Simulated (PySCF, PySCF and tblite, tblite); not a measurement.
# C6H7NO: conformers and averaged spectra

Aim: find the conformers of C6H7NO (`OCc1ccccn1`), weigh them, and average their properties.

Programs: PySCF 2.14.0 with density-fitted response routines of our own, and tblite 0.8.0. All values are computed, except where a source is named. Atoms count from 0 throughout.

## 1. The molecule as given

15 atoms, charge 0, multiplicity 1; geometry from: MMFF94s geometry.

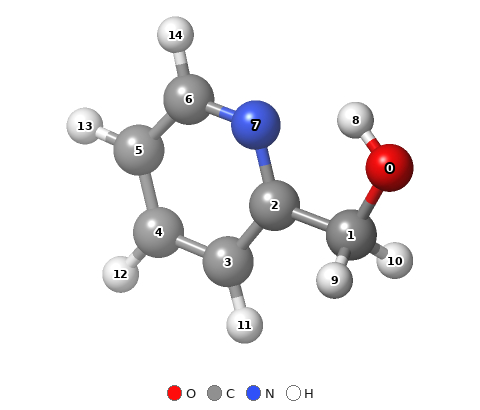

The starting geometry (oxygen red, carbon grey, nitrogen blue, hydrogen white), atoms numbered.

## 2. GFN2-xTB relaxation, conformer 1

The job: settings as JSON, then the geometry in Å.

```
{"job": {"xc": "GFN2-xTB", "basis": "xTB", "kind": "relax"}, "charge": 0, "multiplicity": 1}
O     -2.733400    -0.889100     0.425800
C     -2.076500     0.292100    -0.042700
C     -0.562100     0.096000    -0.014600
C      0.268900     1.136600    -0.438800
C      1.644300     0.917200    -0.395100
C      2.135900    -0.305400     0.030500
C      1.236800    -1.273100     0.422500
N     -0.098100    -1.100500     0.416000
H     -2.014700    -1.519800     0.635200
H     -2.356700     1.115700     0.627400
H     -2.416500     0.494500    -1.052700
H     -0.137500     2.075200    -0.765800
H      2.321300     1.705700    -0.708500
H      3.211600    -0.497900     0.062900
H      1.572600    -2.239100     0.776100
```

Launch:

```console
OMP_NUM_THREADS=1 python ens_run.py task.json out
```

The driver reads the study from task.json and runs its stages one after another.

The program printed:

```text
step      E/eV     max force
  0    -636.14607    1.676
  1    -636.21129    0.479
  2    -636.22306    0.307
  3    -636.22941    0.198
  4    -636.23365    0.135
  5    -636.23528    0.120
  6    -636.23761    0.102
  7    -636.23862    0.075
  8    -636.23908    0.046
  9    -636.23928    0.039
 10    -636.23928    0.039
 11    -636.23935    0.026
 12    -636.23946    0.025
 13    -636.23950    0.024
 14    -636.23955    0.018
 15    -636.23959    0.018
 16    -636.23963    0.018
 17    -636.23968    0.024
 18    -636.23974    0.026
 19    -636.23980    0.024
 20    -636.23984    0.012
 21    -636.23986    0.009
 22    -636.23987    0.008
 23    -636.23988    0.010
 24    -636.23989    0.007
 25    -636.23989    0.006
 26    -636.23989    0.005
 27    -636.23990    0.004
 28    -636.23990    0.003
```

Hardware: 1 thread of Arm Neoverse V2, shared host.

The energy fell by 0.094 eV, and the atoms moved 0.03 Å (root mean square).

GFN2-xTB relaxation, conformer 2:

The job: settings as JSON, then the geometry in Å.

```
{"job": {"xc": "GFN2-xTB", "basis": "xTB", "kind": "relax"}, "charge": 0, "multiplicity": 1}
O     -2.415200     0.726400     1.112100
C     -1.982200     0.131400    -0.110500
C     -0.472600    -0.083400    -0.117100
C      0.376200     0.840000     0.482000
C      1.750100     0.620800     0.424000
C      2.229200    -0.484400    -0.272800
C      1.318300    -1.333600    -0.863700
N     -0.014800    -1.153200    -0.803300
H     -3.389500     0.686900     1.094300
H     -2.267600     0.773600    -0.931000
H     -2.487500    -0.839500    -0.210400
H     -0.024100     1.687400     1.025900
H      2.431300     1.318700     0.903300
H      3.302300    -0.677400    -0.347000
H      1.641700    -2.205800    -1.407500
```

The program printed:

```text
step      E/eV     max force
  0    -636.00785    1.322
  1    -636.05199    0.528
  2    -636.06239    0.286
  3    -636.07263    0.255
  4    -636.08054    0.276
  5    -636.08629    0.230
  6    -636.09194    0.218
  7    -636.09516    0.122
  8    -636.09642    0.090
  9    -636.09702    0.063
 10    -636.09747    0.051
 11    -636.09773    0.036
 12    -636.09773    0.036
 13    -636.09779    0.028
 14    -636.09789    0.025
 15    -636.09802    0.033
 16    -636.09811    0.030
 17    -636.09826    0.032
 18    -636.09844    0.039
 19    -636.09862    0.035
 20    -636.09875    0.035
 21    -636.09886    0.031
 22    -636.09896    0.027
 23    -636.09906    0.030
 24    -636.09916    0.024
 25    -636.09925    0.032
 26    -636.09934    0.037
 27    -636.09944    0.033
 28    -636.09953    0.025
 29    -636.09964    0.027
 30    -636.09978    0.037
 31    -636.09999    0.050
 32    -636.10025    0.048
 33    -636.10050    0.039
 34    -636.10067    0.028
 35    -636.10078    0.023
 36    -636.10087    0.021
 37    -636.10095    0.023
 38    -636.10105    0.032
 39    -636.10120    0.035
 40    -636.10140    0.050
 41    -636.10165    0.048
 42    -636.10190    0.045
 43    -636.10218    0.054
 44    -636.10260    0.064
 45    -636.10334    0.086
 46    -636.10432    0.104
 47    -636.10507    0.086
 48    -636.10564    0.079
 49    -636.10438    0.220
 50    -636.10618    0.062
 51    -636.10639    0.043
 52    -636.10687    0.060
 53    -636.10702    0.049
 54    -636.10732    0.040
 55    -636.10765    0.030
 56    -636.10792    0.059
 57    -636.10809    0.063
 58    -636.10829    0.039
 59    -636.10847    0.039
 60    -636.10866    0.037
 61    -636.10880    0.032
 62    -636.10896    0.031
 63    -636.10914    0.029
 64    -636.10919    0.049
 65    -636.10932    0.017
 66    -636.10937    0.015
 67    -636.10945    0.012
 68    -636.10948    0.011
 69    -636.10951    0.010
 70    -636.10952    0.009
 71    -636.10954    0.009
 72    -636.10955    0.009
 73    -636.10957    0.009
 74    -636.10958    0.010
 75    -636.10960    0.008
 76    -636.10961    0.006
 77    -636.10962    0.006
 78    -636.10962    0.006
 79    -636.10963    0.005
 80    -636.10964    0.006
 81    -636.10964    0.005
 82    -636.10965    0.005
 83    -636.10965    0.004
```

Hardware: 1 thread of Arm Neoverse V2, shared host.

The energy fell by 0.102 eV, and the atoms moved 0.31 Å (root mean square).

## 3. Shieldings, conformer 1: PBE0/pcSseg-1 in chloroform

The job: settings as JSON, then the geometry in Å.

```
{"job": {"xc": "PBE0", "basis": "pcSseg-1", "solvent": "chloroform", "kind": "nmr", "pop": true}, "charge": 0, "multiplicity": 1}
O     -2.709750    -0.899424     0.427762
C     -2.058584     0.254101    -0.021964
C     -0.560433     0.110250    -0.021819
C      0.281069     1.140496    -0.433353
C      1.646749     0.926770    -0.403614
C      2.127546    -0.300304     0.034051
C      1.208954    -1.259731     0.422199
N     -0.098193    -1.060509     0.394850
H     -2.009589    -1.538527     0.641194
H     -2.339311     1.102778     0.620354
H     -2.398000     0.487373    -1.042725
H     -0.133129     2.079931    -0.766051
H      2.329710     1.703215    -0.716653
H      3.186030    -0.503684     0.071957
H      1.522518    -2.234746     0.771900
```

The program printed:

```text
coarse grid: 13008 points
cycle   1  E = -362.2344873402  dE =  1.439e+00  |g| = 6.307e-01  |ddm| = 3.680e+00
cycle   2  E = -362.1818415311  dE =  5.265e-02  |g| = 8.468e-01  |ddm| = 1.129e+00
cycle   3  E = -362.3092643398  dE = -1.274e-01  |g| = 7.021e-02  |ddm| = 6.783e-01
cycle   4  E = -362.3101513543  dE = -8.870e-04  |g| = 3.408e-02  |ddm| = 8.838e-02
cycle   5  E = -362.3104237681  dE = -2.724e-04  |g| = 1.153e-02  |ddm| = 3.902e-02
cycle   6  E = -362.3104551431  dE = -3.138e-05  |g| = 3.174e-03  |ddm| = 1.167e-02
cycle   7  E = -362.3104575128  dE = -2.370e-06  |g| = 5.853e-04  |ddm| = 2.856e-03
final grid: 127056 points
cycle   8  E = -362.3652285212  dE = -3.589e-05  |g| = 8.507e-03  |ddm| = 3.536e-02
cycle   9  E = -362.3652222407  dE =  6.281e-06  |g| = 1.057e-02  |ddm| = 1.490e-02
cycle  10  E = -362.3652440436  dE = -2.180e-05  |g| = 1.178e-03  |ddm| = 8.042e-03
cycle  11  E = -362.3652443176  dE = -2.740e-07  |g| = 1.716e-04  |ddm| = 9.451e-04
cycle  12  E = -362.3652443209  dE = -3.373e-09  |g| = 1.205e-04  |ddm| = 2.323e-04
cycle  13  E = -362.3652443247  dE = -3.736e-09  |g| = 2.260e-05  |ddm| = 1.260e-04
cycle  14  E = -362.3652443248  dE = -1.212e-10  |g| = 5.873e-06  |ddm| = 2.342e-05
converged SCF energy = -362.3652443248

GIAO shielding tensors (ppm)
atom      isotropic    diamagn.    paramagn.     s11        s22        s33       span
  0 O      339.298     388.867     -49.569    309.178    316.178    392.538     83.359
  1 C      120.471     243.092    -122.621     96.613    107.438    157.363     60.749
  2 C       21.848     257.907    -236.059    -77.064     -6.625    149.231    226.295
  3 C       60.254     255.145    -194.892    -46.751     51.083    176.429    223.179
  4 C       42.669     252.306    -209.637    -72.503     17.129    183.381    255.884
  5 C       59.091     257.354    -198.263    -52.257     50.734    178.795    231.051
  6 C       32.894     249.246    -216.352    -74.574     24.151    149.106    223.680
  7 N      -51.180     333.624    -384.805   -308.322   -153.687    308.468    616.790
  8 H       27.177      33.238      -6.061     14.213     25.667     41.651     27.438
  9 H       26.405      28.046      -1.641     20.938     26.725     31.554     10.616
 10 H       26.407      28.046      -1.639     20.941     26.727     31.553     10.612
 11 H       24.111      32.401      -8.291     20.656     23.200     28.476      7.820
 12 H       23.459      30.175      -6.716     20.285     23.603     26.489      6.204
 13 H       24.074      30.239      -6.165     21.342     24.000     26.879      5.536
 14 H       22.773      29.757      -6.984     18.380     23.499     26.442      8.062
```

Run time: 20 s. Hardware: 1 thread of Arm Neoverse V2, shared host; peak memory 0.87 GiB.

In short: HOMO -7.28 eV, LUMO -0.87 eV; dipole 4.65 D.

## 4. Shieldings, conformer 2: PBE0/pcSseg-1 in chloroform

The job: settings as JSON, then the geometry in Å.

```
{"job": {"xc": "PBE0", "basis": "pcSseg-1", "solvent": "chloroform", "kind": "nmr", "pop": false}, "charge": 0, "multiplicity": 1}
O     -2.352423     1.071668     0.817527
C     -1.971595     0.020939    -0.040211
C     -0.472369    -0.100829    -0.101683
C      0.361817     0.738243     0.626471
C      1.731002     0.562108     0.520096
C      2.215490    -0.439158    -0.306317
C      1.296486    -1.220768    -0.989648
N     -0.010844    -1.061439    -0.893501
H     -3.313205     1.117371     0.840750
H     -2.344536     0.188463    -1.061553
H     -2.378313    -0.940529     0.306855
H     -0.068124     1.501897     1.253026
H      2.409024     1.195961     1.073796
H      3.275041    -0.609039    -0.418556
H      1.618136    -2.016898    -1.648963
```

The program printed:

```text
coarse grid: 13008 points
cycle   1  E = -362.2308338264  dE =  1.417e+00  |g| = 6.223e-01  |ddm| = 3.695e+00
cycle   2  E = -362.1841727001  dE =  4.666e-02  |g| = 8.224e-01  |ddm| = 1.345e+00
cycle   3  E = -362.3052252281  dE = -1.211e-01  |g| = 6.429e-02  |ddm| = 8.026e-01
cycle   4  E = -362.3059893313  dE = -7.641e-04  |g| = 2.419e-02  |ddm| = 7.272e-02
cycle   5  E = -362.3061247216  dE = -1.354e-04  |g| = 7.060e-03  |ddm| = 2.921e-02
cycle   6  E = -362.3061339748  dE = -9.253e-06  |g| = 3.445e-03  |ddm| = 8.176e-03
cycle   7  E = -362.3061370499  dE = -3.075e-06  |g| = 3.604e-04  |ddm| = 3.049e-03
final grid: 127056 points
cycle   8  E = -362.3616583306  dE = -3.369e-05  |g| = 8.799e-03  |ddm| = 3.739e-02
cycle   9  E = -362.3616527899  dE =  5.541e-06  |g| = 1.069e-02  |ddm| = 1.675e-02
cycle  10  E = -362.3616750899  dE = -2.230e-05  |g| = 1.308e-03  |ddm| = 8.973e-03
cycle  11  E = -362.3616754368  dE = -3.469e-07  |g| = 2.024e-04  |ddm| = 1.231e-03
cycle  12  E = -362.3616754416  dE = -4.827e-09  |g| = 1.384e-04  |ddm| = 2.754e-04
cycle  13  E = -362.3616754461  dE = -4.516e-09  |g| = 2.334e-05  |ddm| = 1.399e-04
cycle  14  E = -362.3616754463  dE = -1.230e-10  |g| = 3.531e-06  |ddm| = 2.100e-05
converged SCF energy = -362.3616754463

GIAO shielding tensors (ppm)
atom      isotropic    diamagn.    paramagn.     s11        s22        s33       span
  0 O      321.956     386.917     -64.962    280.811    292.333    392.723    111.912
  1 C      116.401     241.191    -124.790     97.294     97.941    153.970     56.676
  2 C       19.167     255.296    -236.129    -82.997     -0.333    140.832    223.829
  3 C       62.695     253.541    -190.846    -49.232     47.769    189.547    238.779
  4 C       42.999     251.949    -208.950    -73.442     19.208    183.230    256.672
  5 C       60.115     257.216    -197.101    -51.283     52.401    179.226    230.508
  6 C       32.061     249.989    -217.929    -77.019     25.384    147.817    224.837
  7 N      -69.848     332.456    -402.304   -355.649   -151.416    297.521    653.170
  8 H       29.979      28.090       1.889     19.481     26.366     44.090     24.609
  9 H       26.303      28.254      -1.951     21.007     26.687     31.215     10.209
 10 H       26.307      28.271      -1.964     21.037     26.701     31.182     10.145
 11 H       23.778      32.315      -8.537     19.572     21.835     29.925     10.353
 12 H       23.437      30.205      -6.768     20.215     23.375     26.720      6.506
 13 H       24.185      30.054      -5.869     21.503     24.003     27.051      5.548
 14 H       22.788      29.345      -6.557     18.581     23.433     26.351      7.771
```

It took 18 s on 1 thread of Arm Neoverse V2, shared host; peak memory 0.92 GiB.

This run: HOMO -7.33 eV, LUMO -0.74 eV; dipole 0.80 D.

## 5. Couplings, conformer 1: B3LYP/6-31G*+pcJ-1

The job: settings as JSON, then the geometry in Å.

```
{"job": {"xc": "B3LYP", "basis": {"default": "6-31G*", "H": "pcJ-1"}, "nuclei": ["H", "F", "P", "Si", "B"], "kind": "j"}, "charge": 0, "multiplicity": 1}
O     -2.709750    -0.899424     0.427762
C     -2.058584     0.254101    -0.021964
C     -0.560433     0.110250    -0.021819
C      0.281069     1.140496    -0.433353
C      1.646749     0.926770    -0.403614
C      2.127546    -0.300304     0.034051
C      1.208954    -1.259731     0.422199
N     -0.098193    -1.060509     0.394850
H     -2.009589    -1.538527     0.641194
H     -2.339311     1.102778     0.620354
H     -2.398000     0.487373    -1.042725
H     -0.133129     2.079931    -0.766051
H      2.329710     1.703215    -0.716653
H      3.186030    -0.503684     0.071957
H      1.522518    -2.234746     0.771900
```

The program printed:

```text
coarse grid: 13008 points
cycle   1  E = -362.7831561067  dE =  1.406e+00  |g| = 7.123e-01  |ddm| = 3.835e+00
cycle   2  E = -362.6830045975  dE =  1.002e-01  |g| = 1.026e+00  |ddm| = 1.496e+00
cycle   3  E = -362.8845506587  dE = -2.015e-01  |g| = 1.035e-01  |ddm| = 9.302e-01
cycle   4  E = -362.8866713891  dE = -2.121e-03  |g| = 4.714e-02  |ddm| = 1.480e-01
cycle   5  E = -362.8871731559  dE = -5.018e-04  |g| = 2.011e-02  |ddm| = 6.267e-02
cycle   6  E = -362.8872823115  dE = -1.092e-04  |g| = 3.976e-03  |ddm| = 2.227e-02
cycle   7  E = -362.8872862814  dE = -3.970e-06  |g| = 5.917e-04  |ddm| = 4.124e-03
final grid: 127056 points
cycle   8  E = -362.8205367803  dE = -3.758e-05  |g| = 5.566e-03  |ddm| = 2.724e-02
cycle   9  E = -362.8205364417  dE =  3.386e-07  |g| = 5.760e-03  |ddm| = 1.187e-02
cycle  10  E = -362.8205451886  dE = -8.747e-06  |g| = 5.910e-04  |ddm| = 6.041e-03
cycle  11  E = -362.8205452551  dE = -6.648e-08  |g| = 2.786e-04  |ddm| = 7.671e-04
cycle  12  E = -362.8205452726  dE = -1.752e-08  |g| = 1.063e-04  |ddm| = 3.328e-04
cycle  13  E = -362.8205452752  dE = -2.616e-09  |g| = 2.423e-05  |ddm| = 1.099e-04
cycle  14  E = -362.8205452754  dE = -1.286e-10  |g| = 3.537e-06  |ddm| = 2.354e-05
converged SCF energy = -362.8205452754

Indirect spin-spin couplings (Hz)
  i      j    bonds     total        FC       PSO       DSO        SD
  8 H    9 H    3      3.321     4.241     2.257    -3.176         -
  8 H   10 H    3      3.375     4.297     2.262    -3.183         -
  8 H   11 H    5     -0.494    -0.077     0.943    -1.360         -
  8 H   12 H    6     -0.230     0.131     0.718    -1.080         -
  8 H   13 H    7     -0.317    -0.037     0.510    -0.791         -
  9 H   10 H    2    -18.622   -18.373     1.648    -1.897         -
  9 H   11 H    4     -0.737    -1.051    -0.496     0.811         -
  9 H   13 H    6     -1.521    -1.132     0.748    -1.137         -
  9 H   14 H    5      0.191     0.638     0.872    -1.319         -
 10 H   11 H    4     -0.737    -1.052    -0.497     0.811         -
 10 H   13 H    6     -1.521    -1.132     0.748    -1.137         -
 10 H   14 H    5      0.190     0.636     0.872    -1.319         -
 11 H   12 H    3      8.646     8.885     0.208    -0.447         -
 11 H   13 H    4      0.250     0.926     1.218    -1.894         -
 11 H   14 H    5      0.395     1.083     1.266    -1.954         -
 12 H   13 H    3      8.221     8.462     0.280    -0.521         -
 12 H   14 H    4      0.908     1.581     1.257    -1.930         -
 13 H   14 H    3      5.564     5.770     0.298    -0.504         -
```

Run time: 20 s. Hardware: 1 thread of Arm Neoverse V2, shared host; peak memory 0.88 GiB.

This run: HOMO -6.65 eV, LUMO -0.81 eV; dipole 3.79 D.

## 6. Couplings, conformer 2: B3LYP/6-31G*+pcJ-1

The job: settings as JSON, then the geometry in Å.

```
{"job": {"xc": "B3LYP", "basis": {"default": "6-31G*", "H": "pcJ-1"}, "nuclei": ["H", "F", "P", "Si", "B"], "kind": "j"}, "charge": 0, "multiplicity": 1}
O     -2.352423     1.071668     0.817527
C     -1.971595     0.020939    -0.040211
C     -0.472369    -0.100829    -0.101683
C      0.361817     0.738243     0.626471
C      1.731002     0.562108     0.520096
C      2.215490    -0.439158    -0.306317
C      1.296486    -1.220768    -0.989648
N     -0.010844    -1.061439    -0.893501
H     -3.313205     1.117371     0.840750
H     -2.344536     0.188463    -1.061553
H     -2.378313    -0.940529     0.306855
H     -0.068124     1.501897     1.253026
H      2.409024     1.195961     1.073796
H      3.275041    -0.609039    -0.418556
H      1.618136    -2.016898    -1.648963
```

The program printed:

```text
coarse grid: 13008 points
cycle   1  E = -362.7785076585  dE =  1.389e+00  |g| = 7.046e-01  |ddm| = 3.834e+00
cycle   2  E = -362.6896404223  dE =  8.887e-02  |g| = 9.922e-01  |ddm| = 1.623e+00
cycle   3  E = -362.8803421775  dE = -1.907e-01  |g| = 8.595e-02  |ddm| = 1.003e+00
cycle   4  E = -362.8818824221  dE = -1.540e-03  |g| = 3.063e-02  |ddm| = 1.156e-01
cycle   5  E = -362.8821033306  dE = -2.209e-04  |g| = 9.022e-03  |ddm| = 3.847e-02
cycle   6  E = -362.8821149384  dE = -1.161e-05  |g| = 5.608e-03  |ddm| = 1.254e-02
cycle   7  E = -362.8821232224  dE = -8.284e-06  |g| = 6.343e-04  |ddm| = 5.957e-03
final grid: 127056 points
cycle   8  E = -362.8162117259  dE = -3.478e-05  |g| = 5.897e-03  |ddm| = 2.354e-02
cycle   9  E = -362.8162113891  dE =  3.368e-07  |g| = 6.111e-03  |ddm| = 1.324e-02
cycle  10  E = -362.8162212060  dE = -9.817e-06  |g| = 5.560e-04  |ddm| = 6.758e-03
cycle  11  E = -362.8162212611  dE = -5.515e-08  |g| = 2.929e-04  |ddm| = 7.031e-04
cycle  12  E = -362.8162212817  dE = -2.060e-08  |g| = 7.370e-05  |ddm| = 3.085e-04
cycle  13  E = -362.8162212830  dE = -1.265e-09  |g| = 2.892e-05  |ddm| = 9.512e-05
cycle  14  E = -362.8162212832  dE = -2.216e-10  |g| = 3.974e-06  |ddm| = 3.076e-05
converged SCF energy = -362.8162212832

Indirect spin-spin couplings (Hz)
  i      j    bonds     total        FC       PSO       DSO        SD
  8 H    9 H    3      1.305     1.479     0.732    -0.906         -
  8 H   10 H    3      1.483     1.642     0.708    -0.868         -
  8 H   11 H    5     -0.563     0.053     1.437    -2.053         -
  8 H   12 H    6     -0.392     0.009     0.897    -1.297         -
  8 H   13 H    7     -0.393     0.008     0.826    -1.227         -
  8 H   14 H    6     -0.315     0.081     0.838    -1.234         -
  9 H   10 H    2    -15.962   -15.720     1.635    -1.877         -
  9 H   11 H    4     -1.634    -1.255     0.858    -1.238         -
  9 H   12 H    5      0.173     0.587     0.824    -1.238         -
  9 H   13 H    6     -1.433    -1.045     0.736    -1.124         -
  9 H   14 H    5      0.196     0.462     0.579    -0.846         -
 10 H   11 H    4     -1.645    -1.272     0.844    -1.216         -
 10 H   12 H    5      0.175     0.587     0.819    -1.231         -
 10 H   13 H    6     -1.448    -1.060     0.735    -1.123         -
 10 H   14 H    5      0.202     0.470     0.582    -0.850         -
 11 H   12 H    3      8.878     9.061     0.187    -0.370         -
 11 H   13 H    4      0.414     1.071     1.196    -1.853         -
 11 H   14 H    5      0.314     0.990     1.254    -1.929         -
 12 H   13 H    3      8.251     8.507     0.271    -0.527         -
 12 H   14 H    4      1.048     1.723     1.257    -1.932         -
 13 H   14 H    3      5.349     5.547     0.299    -0.497         -
```

Wall time 20 s (1 thread of Arm Neoverse V2, shared host); peak memory 0.88 GiB.

This run: HOMO -6.75 eV, LUMO -0.45 eV; dipole 0.73 D.

(Part 1 of 2 ends here.)
